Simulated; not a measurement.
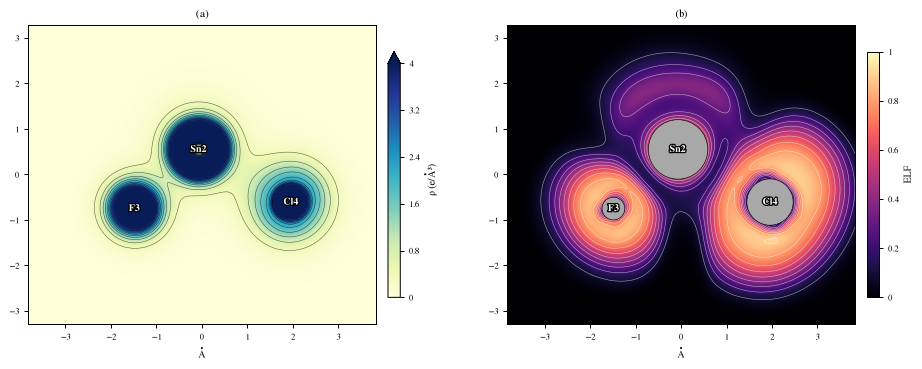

ClFHOSn (doublet). (a) electron density; (b) ELF on the plane of atoms F3, Sn2 and Cl4. Grey discs cover the atomic cores in the ELF map.

Geometry: PBE0-D4/def2-TZVP; core potentials replace the inner electrons of Sn.

Computed with UKS PBE0-D4/def2-TZVPP.

Input

```
crystal:
  periodic: [false, false, false]
  atoms:
    - {symbol: O, position_ang: [-0.600488, 0.503650, -1.179476]}
    - {symbol: Sn, position_ang: [0.362751, -0.717029, 0.013264]}
    - {symbol: F, position_ang: [1.538036, 0.454527, 0.990770]}
    - {symbol: Cl, position_ang: [-1.177454, -1.598338, 1.521811]}
    - {symbol: H, position_ang: [-0.072945, 1.283391, -1.387768]}
basis:
  gaussian: {orbitals: def2-TZVPP}
magnetization: {spin_polarized: true, initial_magnetization: 1}
hamiltonian: {xc: pbe0, dispersion: d4}
output: {orbitals: {seedname: orbitals}}
```

Run with:

```sh
dft run in.yaml --threads 4 --pin off --events-out ev --progress --plain --max-ram 10444MiB
```

Read the bonding off the picture.

- The plane passes through Sn, F and Cl nuclei.
- Sn–F (1.93 Å): the density is about 0.83 e/Å³ at the midpoint; the ELF peaks at about 0.80 in the valence shell of F, 0.5 Å from its nucleus, and drops to about 0.15 between the two atoms.
- Sn–Cl (2.33 Å): the density is about 0.61 e/Å³ at the midpoint; the ELF peaks at about 0.80 in the valence shell of Cl, 0.8 Å from its nucleus, and drops to about 0.15 between the two atoms.
- The ELF also peaks beside Cl4 and F3, away from the bonds: non-bonding electrons, paired or unpaired.

Timing: the PBE0-D4/def2-TZVPP single point behind this (5 atoms in its input) took 2.2 s of wall time on 4 threads of Intel Xeon Platinum 8488C. The host was shared, and the program was a development build.
